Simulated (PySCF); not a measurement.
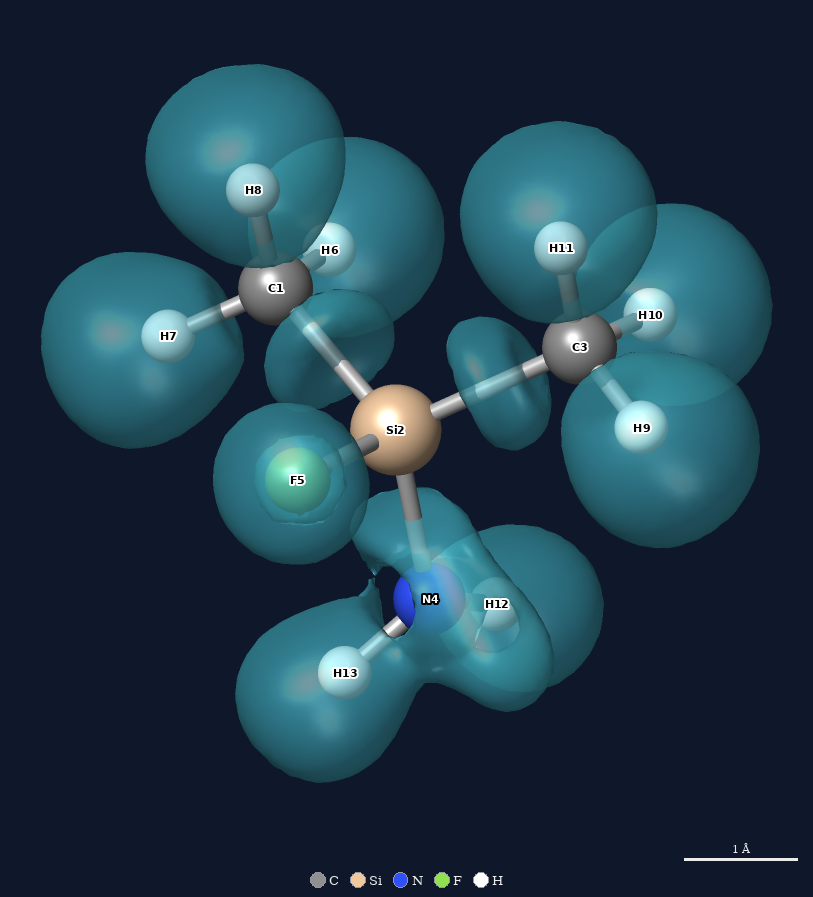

Figure 1: C$_{2}$H$_{8}$FNSi (SMILES C[Si](C)(N)F). Isosurface of the ELF at 0.8 (cyan), seen at a tilt. Only the valence region is drawn (cores and ρ < 0.01 e/Å³ removed).

Geometry: GFN2-xTB.

These are results of PySCF 2.14.0, PBE0/pcSseg-1, SCF density, gas phase, non-relativistic, not measurements.

```xyz
13

C    -1.3388    0.9163   -0.6179
Si   -0.0605   -0.0310    0.4227
C     1.7147    0.2921   -0.1460
N    -0.2947   -1.7251    0.6166
F    -0.2410    0.5144    1.9406
H    -1.3293    0.6004   -1.6568
H    -2.3443    0.7596   -0.2365
H    -1.1499    1.9855   -0.6012
H     2.4259   -0.1899    0.5169
H     1.8904   -0.0824   -1.1493
H     1.9353    1.3551   -0.1500
H    -0.1636   -2.3499   -0.1597
H    -1.0485   -2.0447    1.2029
```

### Identify the bonds, lone pairs and shells in this picture.

The surface consists of two regions between bonded C–Si atoms (shared pairs), six regions around hydrogen nuclei, one region wrapped around F (its lone pairs, merged into a ring or cap) and one joined region spread over several atoms (H, N), in which their bonds and any lone pairs are merged. Along the contacts the grid gives the following. Si–F (1.62 Å): the ELF peaks at about 0.85 in the valence shell of F, 0.6 Å from its nucleus, and is about 0.50 at the midpoint. Si–N (1.72 Å): the ELF peaks at about 0.90 between the atoms; a shared but strongly polarised pair.

Cost: the PBE0/pcSseg-1 NMR shielding run behind this (13 atoms in its input) took 53 s on one thread of AMD EPYC, with a peak memory of 0.62 GiB. The host was shared with other jobs.
